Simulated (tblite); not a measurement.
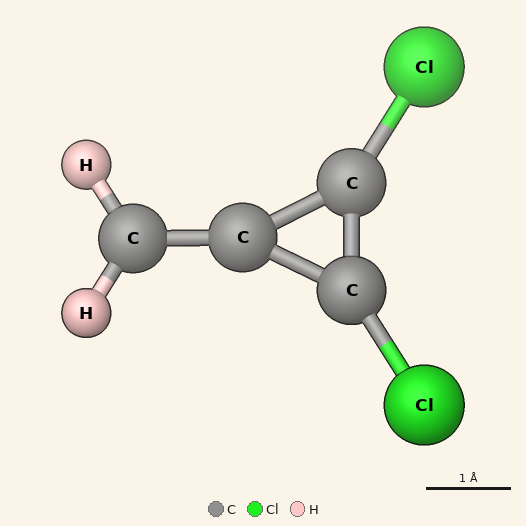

Distant atoms are faded towards the background colour. The geometry was computed by an optimisation with GFN2-xTB. A GFN2-xTB frequency run at this geometry shows a minimum. Masses are those of the most abundant isotopes; constants are for the rigid equilibrium geometry.

Classify the rotor and give the rotational constants (MHz).

An asymmetric top (C2v): A = 2896, B = 1583, C = 1023 MHz. Ray's parameter κ is −0.40, nearer the prolate limit.
